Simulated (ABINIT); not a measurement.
System: HPbNO₄.

Input file:

```
# Datasets: ground state, then fixed potential
ndtset 2

# Pseudopotentials
pp_dirpath "./"
pseudos "H.GGA_PBE-dft_soft_1.xml, Pb.GGA_PBE-dft_soft_1.xml, N.GGA_PBE-dft_soft_1.xml, O.GGA_PBE-dft_soft_1.xml"

# Structure
acell 3*1.0
rprim
     7.7864275239    -0.0015306782    -0.0211649326
     0.0076344935    12.1456855427     0.1012893203
     0.0527422561     6.0604839625    14.6452640823
ntypat 4
znucl 1 82 7 8
natom 14
typat 1 1 2 2 3 3 4 4 4 4 4 4 4 4
xred
     0.9036600000     0.2182100000     0.4885100000
     0.4033700000     0.7817700000     0.5114200000
     0.3945500000     0.3086300000     0.7072500000
     0.8948900000     0.6913500000     0.2926600000
     0.6340900000     0.1999000000     0.2073000000
     0.1338600000     0.8001200000     0.7927500000
     0.9082900000     0.3286600000     0.5436900000
     0.5379200000     0.3907600000     0.1949700000
     0.5348300000     0.1127900000     0.1060200000
     0.8371800000     0.0888700000     0.3267200000
     0.4081700000     0.6713200000     0.4562400000
     0.0377400000     0.6092400000     0.8052000000
     0.0342900000     0.8873700000     0.8939700000
     0.3371600000     0.9110100000     0.6733000000
chkprim 0
chksymtnons 0
tolsym 1.0e-6

# Plane-wave basis
ecut 16.0
pawecutdg 32.0
pawxcdev 0
pawovlp -1

# Exchange and correlation
ixc 11

# Bands and occupations
occopt 3
tsmear 0.00183747

# SCF cycle
nstep 100

# Output
iomode 3
prtwf 0
prteig 0
prtebands 0
enunit 1
prtvol 2
prtden1 1
prtvha1 1
prtvclmb1 1
prtpot1 1

# Dataset 1
kptopt1 1
ngkpt1 4 2 2
nshiftk1 1
shiftk1 0.0 0.0 0.0
nband1 53
tolvrs1 1.0e-9

# Dataset 2: density of states
iscf2 -3
getden2 1
nband2 57
nbdbuf2 4
tolwfr2 1.0e-10
kptopt2 1
ngkpt2 6 3 3
nshiftk2 1
shiftk2 0.0 0.0 0.0
prtdos2 3
dosdeltae2 0.02 eV
natsph 14
iatsph 1 2 3 4 5 6 7 8 9 10 11 12 13 14
```

Launched as:

```sh
mpirun --bind-to none -np 4 abinit run.abi > log 2>&1
```

Below, planes, directions and counts refer to the conventional cell (a = 6.43 Å, b = 4.12 Å, c = 8.34 Å, α = 90.02°, β = 112.23°, γ = 90.02°).

Space group P2₁ (the symbol depends on the tolerance); a generated structure, not necessarily the stable one.

Level of theory: Kohn-Sham DFT of a periodic cell, PBE, unnamed-code PAW PBE generated set soft_1, frozen core (ABINIT).

Q: Predict the valence pseudo-density between the atoms.

A: O–H (0.99 Å): ρ at the midpoint is about 3.6 e/Å³.
N–O (1.25 Å): ρ is about 3.2 e/Å³ halfway.

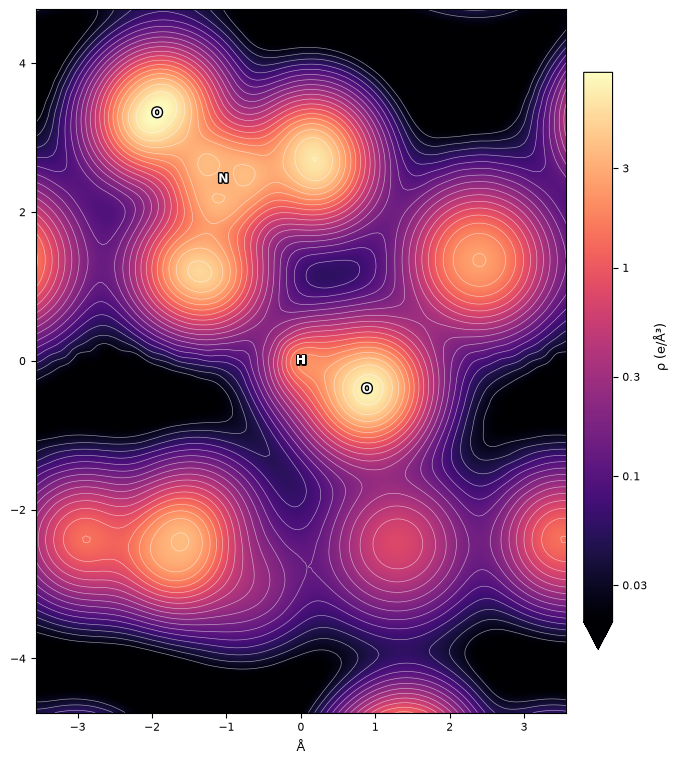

Computed valence pseudo-density on the (011) plane of the conventional cell. Atoms just off the plane (Pb, 0.7 Å away, N, 0.3 Å away and O, 0.3 Å away) can leave unmarked features too.

The density is the valence pseudo-density of a PAW calculation; it isn't the true density close to the nuclei.

The ABINIT run behind this (14 atoms in its input) needed 8.7 min of wall time on 4 MPI ranks of Arm Neoverse V1. The host was shared with other jobs.
